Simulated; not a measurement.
# The perfect W wire along [110], 8 atoms a period

Aim: is the W wire along [110], 8 atoms a period a metal or a semiconductor?

Method: DFT PBE, plane waves, PAW; relaxation of a wire's period, in the first sound run; inputs show where later runs differ.

### 1. Set-up

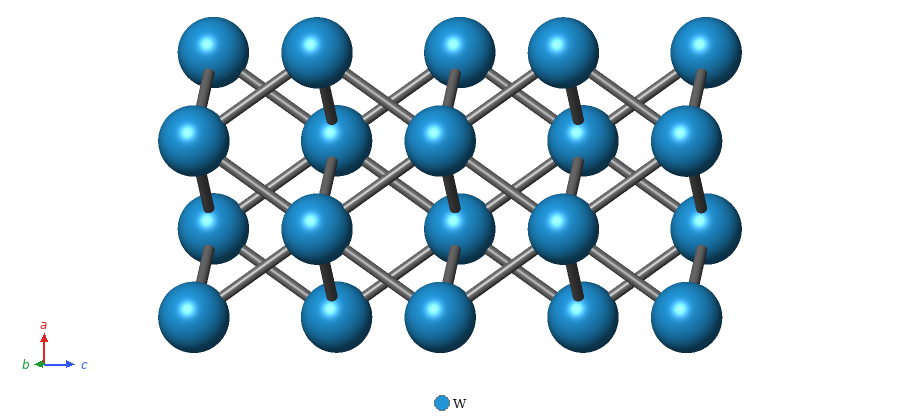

The cell as given, from the side, with the c axis across the page (tungsten blue). 1×1×2 cells are drawn. Some periodic images of atoms are drawn too.

The cell holds 8 atoms: 8 W. Cell: a = 11.555 Å, b = 9.042 Å, c = 4.483 Å, α = 90.0°, β = 90.0°, γ = 90.0°. Vacuum lies along a and b. The structure's axis is c.

### 2. Relaxation of atoms and period

Band widths follow the bond lengths, so the wire is relaxed first. The atoms and the third cell vector are free; the box across stays fixed as vacuum. A Fermi-Dirac smearing is set since the result may be a metal. The pressure printed is a third of the stress's trace over the whole box, vacuum included; only the stress along the axis is relaxed.

Contents of input.yaml:

```yaml
crystal:
  lattice:
    - [11.555, 0.0, 0.0]
    - [0.0, 9.042, 0.0]
    - [0.0, 0.0, 4.4830569927]
  atoms:
    - { symbol: W, position: [0.294244916, 0.62392485, 0.0] }
    - { symbol: W, position: [0.431414972, 0.376023004, 0.0] }
    - { symbol: W, position: [0.568585028, 0.62392485, 0.0] }
    - { symbol: W, position: [0.705755084, 0.376023004, 0.0] }
    - { symbol: W, position: [0.294244916, 0.376023004, 0.5] }
    - { symbol: W, position: [0.431414972, 0.62392485, 0.5] }
    - { symbol: W, position: [0.568585028, 0.376023004, 0.5] }
    - { symbol: W, position: [0.705755084, 0.62392485, 0.5] }
kpoints:
  mp_grid: { grid: [1, 1, 18] }
scf:
  occupations: { method: fermi_dirac, width: 0.05 }
hamiltonian:
  xc: pbe
relax:
  cell: { fix: [a, b, alpha, beta, gamma] }
  max_steps: 60
```

On the command line:

```console
> dft run input.yaml --threads 8 --pin off --max-ram 16384MiB --backend cpu --events-out ev --progress --plain --runs-dir out
```

Numbers of over 12 decimals in the logs are rounded to 6 here.

What it wrote:

```text
Engine: dft, aarch64-unknown-linux-gnu
Pseudopotentials: kind: paw
Pseudopotential: W, paw, valence charge 14, recommended cutoff 420 eV (normal), W.paw
Functional definition: PBE
  parameter kappa = 0.804
  parameter beta = 0.066725
  exchange = pbe_x(kappa = kappa, mu = beta*pi^2/3)
  correlation = pbe_c(beta = beta)
Crystal: 8 atoms, lattice volume = 468.391 Å³
Basis set: ecut = 420 eV, 9179 PW (Γ), exchange–correlation on 160×128×60 points (8 copies of the dense FFT grid, shifted against one another)
Bands: 68, of which v1, the nominal top of the filled ones, is band 56 counted from 1 (55 counted from 0)
Symmetry: 8 space group operations
Space group: Pccm (ITA 49), of the structure as read, at distance tolerance 7.8e-5 Å
k-points: 10 of 18
Non-local potential: W, projectors of the file, l = 0: 3, l = 1: 2, l = 2: 2, l = 3: 1
PAW form: soft (Blöchl's): semilocal exchange-correlation on the pseudo side does not see the compensation charge
PAW one-centre angular grid: W, 590 points (default); XC on 64 Gauss nodes
Initial density: superposition of atomic densities (neutral atoms: chi_scale 0, normalization atom), corrected by the library's trained network
Initial wavefunctions: pseudopotential atomic-orbital guess
Functional: x = pbe(κ = 0.804, μ = 0.219515), c = pbe(β = 0.066725)
SCF iter   1: F=—  HF=-83056.601528 eV  |F-HF|=—  |Δ(HF+E_count)|=         —  Δρ=7.61e-3  dr2=6.12e-1  ethr=1.77e-3  ⟨swp⟩=8.3  Hψ=2826  notcnv=0
preconditioner: auto → LDOS  [metal: Δε(μ)=0.016 eV  Ē_g=3.162 eV  σ=0.050 eV  W_gap=0.08  n_scr=78 (ndim 8)  ℏωp=11.9 eV  f_vac=0.494  D(μ)=16.51/eV (n_scr^D=116)  β→1.0]
SCF iter   2: F=—  HF=-83056.597593 eV  |F-HF|=—  |Δ(HF+E_count)|=   3.93e-3  Δρ=4.09e-3  dr2=1.98e-1  ethr=5.46e-4  ⟨swp⟩=2.4  Hψ=1141  notcnv=0
SCF iter   3: F=—  HF=-83056.581108 eV  |F-HF|=—  |Δ(HF+E_count)|=   1.65e-2  Δρ=9.41e-4  dr2=1.23e-2  ethr=1.76e-4  ⟨swp⟩=2.3  Hψ=1041  notcnv=0
SCF iter   4: F=—  HF=-83056.580866 eV  |F-HF|=—  |Δ(HF+E_count)|=   2.43e-4  Δρ=3.00e-4  dr2=8.00e-4  ethr=1.10e-5  ⟨swp⟩=2.0  Hψ=954  notcnv=0
SCF iter   5: F=—  HF=-83056.580937 eV  |F-HF|=—  |Δ(HF+E_count)|=   7.13e-5  Δρ=1.03e-4  dr2=1.76e-4  ethr=7.14e-7  ⟨swp⟩=2.8  Hψ=1326  notcnv=0
SCF iter   6: F=—  HF=-83056.580975 eV  |F-HF|=—  |Δ(HF+E_count)|=   3.75e-5  Δρ=4.03e-5  dr2=2.33e-5  ethr=1.58e-7  ⟨swp⟩=2.1  Hψ=934  notcnv=0
SCF iter   7: F=—  HF=-83056.581086 eV  |F-HF|=—  |Δ(HF+E_count)|=   1.11e-4  Δρ=1.68e-5  dr2=3.59e-6  ethr=2.08e-8  ⟨swp⟩=2.6  Hψ=1037  notcnv=0
SCF iter   8: F=—  HF=-83056.581088 eV  |F-HF|=—  |Δ(HF+E_count)|=   2.02e-6  Δρ=6.18e-6  dr2=7.34e-7  ethr=3.20e-9  ⟨swp⟩=2.4  Hψ=947  notcnv=0
SCF iter   9: F=-83056.581088 eV  HF=-83056.581088 eV  |F-HF|=3.40e-8  |Δ(HF+E_count)|=   3.68e-7  Δρ=2.72e-6  dr2=8.41e-8  ethr=8.93e-11  ⟨swp⟩=4.2  Hψ=2881  notcnv=0
SCF 1 converged in 9 iterations: F = -83056.581088 eV  dr2 = 8.41e-8
  greatest PAW one-centre occupation: 1.000 electrons in one spin orbital (limit 2), on the W atom at site 6 (counted from 0), in its partial waves of l = 0
relax step   1: F+E_penalty+E_count = -83056.58108787 eV  Δ(F+E_penalty+E_count) = +0.000e0 eV  max|allowed force component| = 3.035e0 eV/Å  Δτ_max = 0.0000 Å  P = -8.796 GPa  Ω = 468.391 Å³  fix = [a, b, alpha, beta, gamma]  reactions: a -8.594, b -7.787 GPa  (9 SCF iters, dr2 threshold 1.00e-7 eV, accepted)
Crystal: 8 atoms, lattice volume = 457.519 Å³
Basis set: ecut = 420 eV, 8951 PW (Γ), exchange–correlation on 160×128×60 points (8 copies of the dense FFT grid, shifted against one another)
Initial density: handed on by an earlier stage of this run
Initial wavefunctions: those handed on with the density
SCF iter   1: F=—  HF=-83060.157870 eV  |F-HF|=—  |Δ(HF+E_count)|=         —  Δρ=1.97e-2  dr2=4.23e0  ethr=3.10e-3  ⟨swp⟩=11.8  Hψ=3365  notcnv=0
preconditioner: auto → LDOS  [metal: Δε(μ)=0.020 eV  Ē_g=3.963 eV  σ=0.050 eV  W_gap=0.10  n_scr=82 (ndim 8)  ℏωp=12.0 eV  f_vac=0.526  D(μ)=11.44/eV (n_scr^D=74)  β→1.0]
SCF iter   2: F=—  HF=-83060.216216 eV  |F-HF|=—  |Δ(HF+E_count)|=   5.83e-2  Δρ=1.47e-2  dr2=5.04e0  ethr=3.10e-3  ⟨swp⟩=4.6  Hψ=1574  notcnv=0  defer=14
SCF iter   3: F=—  HF=-83059.568687 eV  |F-HF|=—  |Δ(HF+E_count)|=   6.48e-1  Δρ=2.32e-3  dr2=5.25e-2  ethr=3.10e-3  ⟨swp⟩=3.2  Hψ=1072  notcnv=0  defer=14
SCF iter   4: F=—  HF=-83059.569733 eV  |F-HF|=—  |Δ(HF+E_count)|=   1.05e-3  Δρ=6.53e-4  dr2=4.60e-3  ethr=4.69e-5  ⟨swp⟩=2.8  Hψ=1411  notcnv=0  defer=13
SCF iter   5: F=—  HF=-83059.570180 eV  |F-HF|=—  |Δ(HF+E_count)|=   4.47e-4  Δρ=2.76e-4  dr2=8.13e-4  ethr=4.11e-6  ⟨swp⟩=2.1  Hψ=1088  notcnv=0  defer=13
SCF iter   6: F=—  HF=-83059.570246 eV  |F-HF|=—  |Δ(HF+E_count)|=   6.61e-5  Δρ=1.09e-4  dr2=2.31e-4  ethr=7.26e-7  ⟨swp⟩=2.3  Hψ=1201  notcnv=0  defer=13
SCF iter   7: F=—  HF=-83059.570294 eV  |F-HF|=—  |Δ(HF+E_count)|=   4.82e-5  Δρ=3.36e-5  dr2=1.40e-5  ethr=2.07e-7  ⟨swp⟩=2.0  Hψ=895  notcnv=0  defer=13
SCF iter   8: F=—  HF=-83059.570298 eV  |F-HF|=—  |Δ(HF+E_count)|=   3.62e-6  Δρ=1.63e-5  dr2=3.32e-6  ethr=1.25e-8  ⟨swp⟩=2.7  Hψ=1128  notcnv=0  defer=13
SCF iter   9: F=-83059.570298 eV  HF=-83059.570298 eV  |F-HF|=5.39e-8  |Δ(HF+E_count)|=   1.97e-7  Δρ=4.49e-6  dr2=3.00e-7  ethr=7.14e-10  ⟨swp⟩=6.0  Hψ=2680  notcnv=0
SCF 2 converged in 9 iterations: F = -83059.570298 eV  dr2 = 3.00e-7
  greatest PAW one-centre occupation: 1.000 electrons in one spin orbital (limit 2), on the W atom at site 7 (counted from 0), in its partial waves of l = 0
relax step   2: F+E_penalty+E_count = -83059.57029817 eV  Δ(F+E_penalty+E_count) = -2.989e0 eV  max|allowed force component| = 1.090e0 eV/Å  Δτ_max = 0.1950 Å  P = -0.253 GPa  Ω = 457.519 Å³  energy of the carried Pulay correction = +1.050e-3 eV  fix = [a, b, alpha, beta, gamma]  reactions: a -0.151, b -0.714 GPa  (9 SCF iters, dr2 threshold 8.00e-7 eV, accepted)
Crystal: 8 atoms, lattice volume = 455.862 Å³
Basis set: ecut = 420 eV, 8887 PW (Γ), exchange–correlation on 160×128×60 points (8 copies of the dense FFT grid, shifted against one another)
iter 1 solved again at ethr=8.75e-4 eV; its pass at ethr=3.10e-3 eV (dr2=9.79e-1 eV) is discarded
SCF iter   1: F=—  HF=-83060.252986 eV  |F-HF|=—  |Δ(HF+E_count)|=         —  Δρ=1.92e-2  dr2=9.88e-1  ethr=8.75e-4  ⟨swp⟩=1.9  Hψ=3982  notcnv=0  defer=1
preconditioner: auto → LDOS  [metal: Δε(μ)=0.010 eV  Ē_g=4.011 eV  σ=0.050 eV  W_gap=0.05  n_scr=82 (ndim 8)  ℏωp=12.0 eV  f_vac=0.538  D(μ)=15.75/eV (n_scr^D=112)  β→1.0]
SCF iter   2: F=—  HF=-83060.124580 eV  |F-HF|=—  |Δ(HF+E_count)|=   1.28e-1  Δρ=6.07e-3  dr2=2.99e-1  ethr=8.75e-4  ⟨swp⟩=4.2  Hψ=1567  notcnv=0
SCF iter   3: F=—  HF=-83060.079313 eV  |F-HF|=—  |Δ(HF+E_count)|=   4.53e-2  Δρ=2.08e-3  dr2=4.35e-2  ethr=2.67e-4  ⟨swp⟩=3.8  Hψ=1345  notcnv=0
SCF iter   4: F=—  HF=-83060.072137 eV  |F-HF|=—  |Δ(HF+E_count)|=   7.18e-3  Δρ=7.51e-4  dr2=1.66e-2  ethr=3.88e-5  ⟨swp⟩=3.1  Hψ=1513  notcnv=0  defer=9
SCF iter   5: F=—  HF=-83060.071110 eV  |F-HF|=—  |Δ(HF+E_count)|=   1.03e-3  Δρ=4.54e-4  dr2=2.34e-3  ethr=1.49e-5  ⟨swp⟩=2.3  Hψ=969  notcnv=0  defer=9
SCF iter   6: F=—  HF=-83060.070725 eV  |F-HF|=—  |Δ(HF+E_count)|=   3.86e-4  Δρ=1.22e-4  dr2=5.69e-4  ethr=2.09e-6  ⟨swp⟩=2.1  Hψ=1047  notcnv=0  defer=9
SCF iter   7: F=—  HF=-83060.070772 eV  |F-HF|=—  |Δ(HF+E_count)|=   4.72e-5  Δρ=4.18e-5  dr2=1.26e-5  ethr=5.08e-7  ⟨swp⟩=2.0  Hψ=804  notcnv=0  defer=9
SCF iter   8: F=—  HF=-83060.070785 eV  |F-HF|=—  |Δ(HF+E_count)|=   1.29e-5  Δρ=1.37e-5  dr2=2.16e-6  ethr=1.13e-8  ⟨swp⟩=3.5  Hψ=1396  notcnv=0  defer=9
SCF iter   9: F=-83060.070786 eV  HF=-83060.070786 eV  |F-HF|=1.89e-7  |Δ(HF+E_count)|=   9.37e-7  Δρ=5.48e-6  dr2=4.43e-7  ethr=7.14e-10  ⟨swp⟩=5.7  Hψ=2648  notcnv=0
SCF 3 converged in 9 iterations: F = -83060.070786 eV  dr2 = 4.43e-7
relax step   3: F+E_penalty+E_count = -83060.07078574 eV  Δ(F+E_penalty+E_count) = -5.005e-1 eV  max|allowed force component| = 6.737e-1 eV/Å  Δτ_max = 0.1950 Å  P = +1.248 GPa  Ω = 455.862 Å³  energy of the carried Pulay correction = +1.213e-3 eV  fix = [a, b, alpha, beta, gamma]  reactions: a +1.370, b +0.583 GPa  (9 SCF iters, dr2 threshold 8.00e-7 eV, accepted)
[...]
relax step   4: F+E_penalty+E_count = -83060.18930638 eV  Δ(F+E_penalty+E_count) = -1.185e-1 eV  max|allowed force component| = 2.845e-1 eV/Å  Δτ_max = 0.0560 Å  P = -0.145 GPa  Ω = 456.932 Å³  energy of the carried Pulay correction = +1.107e-3 eV  fix = [a, b, alpha, beta, gamma]  reactions: a -0.084, b -0.678 GPa  (8 SCF iters, dr2 threshold 8.00e-7 eV, accepted)
[...]
relax step   5: F+E_penalty+E_count = -83060.21504224 eV  Δ(F+E_penalty+E_count) = -2.574e-2 eV  max|allowed force component| = 3.729e-2 eV/Å  Δτ_max = 0.0282 Å  P = -0.070 GPa  Ω = 459.442 Å³  energy of the carried Pulay correction = +8.618e-4 eV  fix = [a, b, alpha, beta, gamma]  reactions: a -0.352, b +0.090 GPa  (8 SCF iters, dr2 threshold 8.00e-7 eV, accepted)
[...]
relax step   6: F+E_penalty+E_count = -83060.21566220 eV  Δ(F+E_penalty+E_count) = -6.200e-4 eV  max|allowed force component| = 1.166e-2 eV/Å  Δτ_max = 0.0067 Å  P = -0.052 GPa  Ω = 460.000 Å³  energy of the carried Pulay correction = +8.074e-4 eV  fix = [a, b, alpha, beta, gamma]  reactions: a -0.242, b +0.070 GPa  (7 SCF iters, dr2 threshold 8.69e-8 eV, accepted)
[...]
relax step   7: F+E_penalty+E_count = -83060.21569311 eV  Δ(F+E_penalty+E_count) = -3.091e-5 eV  max|allowed force component| = 2.020e-3 eV/Å  Δτ_max = 0.0010 Å  P = -0.064 GPa  Ω = 459.992 Å³  energy of the carried Pulay correction = +8.082e-4 eV  fix = [a, b, alpha, beta, gamma]  reactions: a -0.258, b +0.063 GPa  (7 SCF iters, dr2 threshold 8.50e-9 eV, accepted)
Initial wavefunctions: pseudopotential atomic-orbital guess (no wavefunctions were taken with the density)
iter 1 solved again at ethr=7.19e-8 eV; its pass at ethr=3.10e-3 eV (dr2=8.05e-5 eV) is discarded
SCF iter   1: F=—  HF=-83060.214784 eV  |F-HF|=—  |Δ(HF+E_count)|=         —  Δρ=3.03e-5  dr2=5.74e-7  ethr=7.19e-8  ⟨swp⟩=5.2  Hψ=5489  notcnv=0
preconditioner: auto → LDOS  [metal: Δε(μ)=0.074 eV  Ē_g=3.955 eV  σ=0.050 eV  W_gap=0.32  n_scr=82 (ndim 8)  ℏωp=12.0 eV  f_vac=0.526  D(μ)=13.27/eV (n_scr^D=108)  β→1.0]
SCF iter   2: F=—  HF=-83060.214811 eV  |F-HF|=—  |Δ(HF+E_count)|=   2.69e-5  Δρ=3.31e-6  dr2=3.37e-8  ethr=5.13e-10  ⟨swp⟩=3.1  Hψ=1421  notcnv=0
SCF iter   3: F=—  HF=-83060.214811 eV  |F-HF|=—  |Δ(HF+E_count)|=   3.94e-9  Δρ=1.29e-6  dr2=2.76e-8  ethr=3.01e-11  ⟨swp⟩=3.0  Hψ=1376  notcnv=0
SCF iter   4: F=—  HF=-83060.214811 eV  |F-HF|=—  |Δ(HF+E_count)|=   3.73e-9  Δρ=3.91e-7  dr2=7.51e-10  ethr=2.46e-11  ⟨swp⟩=2.0  Hψ=927  notcnv=0
SCF iter   5: F=-83060.214811 eV  HF=-83060.214811 eV  |F-HF|=1.46e-11  |Δ(HF+E_count)|=  2.33e-10  Δρ=7.67e-8  dr2=4.71e-11  ethr=1.00e-12  ⟨swp⟩=3.6  Hψ=3270  notcnv=0
SCF 8 converged in 5 iterations: F = -83060.214811 eV  dr2 = 4.71e-11
relax step   8: F+E_penalty+E_count = -83060.21481109 eV  Δ(F+E_penalty+E_count) = +8.820e-4 eV  max|allowed force component| = 2.148e-3 eV/Å  Δτ_max = 0.0000 Å  P = -0.062 GPa  Ω = 459.992 Å³  fix = [a, b, alpha, beta, gamma]  reactions: a -0.255, b +0.066 GPa  stress off target by 4.38e-3 GPa on what of the cell is left free  SCF on the basis re-selected at this cell (its energy is not comparable with the rows above)  (5 SCF iters)
basis re-selected at this cell: Δ(F+E_penalty+E_count) = +8.820e-4 eV, ΔP = +0.002 GPa vs the last step (what re-selecting the basis moved, of the pressure what is left beyond the Pulay correction that the steps carried, after the strain that the cell walked since its last selection, with what the two solves' SCF thresholds leave and, on support functions, any second-order correction that the steps lacked; it is no m [...]
SCF converged after 5 iterations
Free energy (F): -83060.214811 eV
Harris-Foulkes:  -83060.214811 eV  (|F-HF|=1.46e-11)
Internal energy: -83060.109052 eV  (E = F + TS)
E sigma→0 (E₀):  -83060.161931 eV
Entropy (-TS):   -0.105759 eV (-13.220 meV/atom)
Fermi energy:    3.343952 eV
--- Per-component energies (eV) ---
  E_band       = -2766.646161
  E_kinetic    = 3580.296812
  E_local      = -34530.067723  (includes V_loc(G=0)·N_el)
  E_nonlocal   = 26.915744
  E_hartree    = 15521.499247
  E_xc         = -2115.697311
  E_vxc        = -1883.972350  (∫ρ·V_xc dr)
  E_paw        = -68503.761599  (= ΣΔE_a)
  E_vpaw       = -1002.815661  (= ΣTr[D̂ρ^β])
  E_aug_tail   = -0.000476  (compensation charges beyond the density's cutoff)
  E_ewald      = 2960.706254
  E_smearing   = -0.105759  (= −TS)
  E_closure    = -0.000000  (closes the sum)
  Σ components = -83060.214811   (vs F -83060.214811, Δ=0.00e0)
--- Forces (eV/Å), atoms counted from 1 ---
  atom   1  W     -0.00214825     0.00005459    -0.00000000
  atom   2  W      0.00200179    -0.00101083    -0.00000000
  atom   3  W     -0.00200179     0.00101083     0.00000000
  atom   4  W      0.00214825    -0.00005459     0.00000000
  atom   5  W     -0.00214825    -0.00005459    -0.00000000
  atom   6  W      0.00200179     0.00101083     0.00000000
  atom   7  W     -0.00200179    -0.00101083    -0.00000000
  atom   8  W      0.00214825     0.00005459     0.00000000
  max |Σ_I F_I| component: 4.34e-19 eV/Å
--- Stress (GPa, compression-positive) ---
       -0.255444      -0.000000      -0.000000
       -0.000000       0.065551      -0.000000
       -0.000000      -0.000000       0.004378
  P = ⅓ Tr σ = -0.0618 GPa (-0.618 kbar)
--- Relaxed structure (7 steps of the walk, 7 accepted, 1 SCFs on fresh bases) ---
  F+E_penalty+E_count = -83060.21481109 eV   max|allowed force component| = 2.148e-3 eV/Å   (the final SCF, on the basis selected at the relaxed cell)
  cell:  # Å, volume = 459.9920 Å³
    - [11.555, 0.0, 0.0]
    - [0.0, 9.042, 0.0]
    - [0.0, 0.0, 4.402667]
  atoms:
    - { symbol: W, position: [0.301552, 0.589184, 0.0] }
    - { symbol: W, position: [0.433728, 0.381949, 0.0] }
    - { symbol: W, position: [0.566272, 0.617998, 0.0] }
    - { symbol: W, position: [0.698448, 0.410764, 0.0] }
    - { symbol: W, position: [0.301552, 0.410764, 0.500000] }
    - { symbol: W, position: [0.433728, 0.617998, 0.500000] }
    - { symbol: W, position: [0.566272, 0.381949, 0.500000] }
    - { symbol: W, position: [0.698448, 0.589184, 0.500000] }
```

Wall time 27 s (8 threads of Arm Neoverse V1, shared host); peak memory 1.6 GiB.

The steps of the relaxation:

| step | energy less that of the first step (eV) | largest force component (eV/Å) | pressure (GPa) | volume (Å³) |
| --- | --- | --- | --- | --- |
| 1 | 0.0000 | 3.0345 | -8.80 | 468.39 |
| 2 | -2.9892 | 1.0904 | -0.25 | 457.52 |
| 3 | -3.4897 | 0.6737 | 1.25 | 455.86 |
| 4 | -3.6082 | 0.2845 | -0.14 | 456.93 |
| 5 | -3.6340 | 0.0373 | -0.07 | 459.44 |
| 6 | -3.6346 | 0.0117 | -0.05 | 460.00 |
| 7 | -3.6346 | 0.0020 | -0.06 | 459.99 |
| 8* | -3.6337 | 0.0021 | -0.06 | 459.99 |

Relaxation steps marked * repeat the geometry before them on a plane-wave basis chosen anew for their cell, so energy and pressure can jump there.

The run keeps the 8 symmetry operations that it works with, so distortions that break them were not tested.

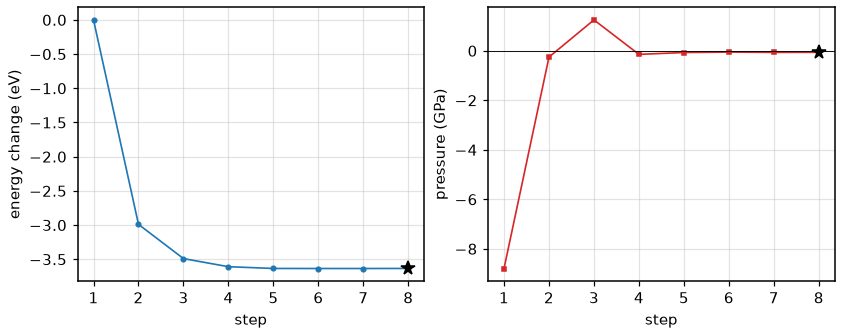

Energy and pressure along the relaxation. Stars mark steps on a basis chosen anew.

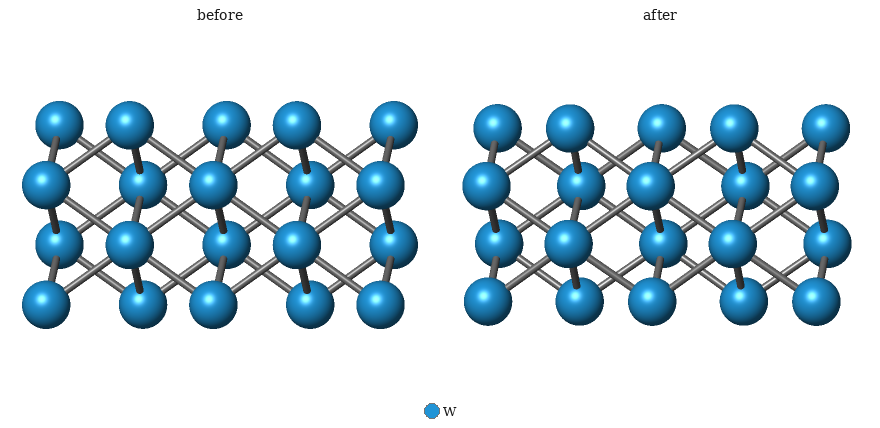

Before and after, at one scale.

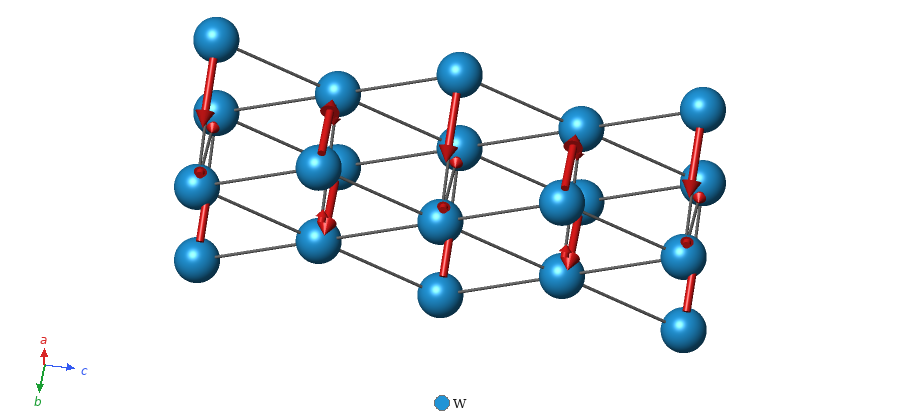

Displacements in the relaxation, exaggerated, measured against the changing cell; the longest in the cell stands for 0.33 Å. 1×1×2 cells are drawn. Some periodic images of atoms are drawn too.

| cell as run | before | after | change |
| --- | --- | --- | --- |
| c (Å) | 4.483 | 4.403 | -1.8 % |

The atoms that moved most (Å, along periodic axes as changes of fractional coordinates times the final cell, across vacuum about the mean position):

```csv
atom,dx,dy,dz,length
W4,-0.084,0.314,0.000,0.325
W5,0.084,0.314,0.000,0.325
W8,-0.084,-0.314,0.000,0.325
W1,0.084,-0.314,0.000,0.325
W6,0.027,-0.054,0.000,0.060
W3,-0.027,-0.054,0.000,0.060
W2,0.027,0.054,0.000,0.060
W7,-0.027,0.054,0.000,0.060
```

This step gave:

* energy at zero smearing: -83060.1619 eV
* cell length along the wire: 4.403 Å

The cell's length comes to 4.403 Å with spin left out.

(Part 1 of 4 ends here.)

[Logs are printed without paths, hosts, clocks, repeated set-up lines and the standing remarks that a program may print on its own settings, such as how far it seeks lower states.]

[Hosts, paths, dates, database ids (printed as entryN), source tags and the programs' standing remarks are cut or masked in the printed files.]
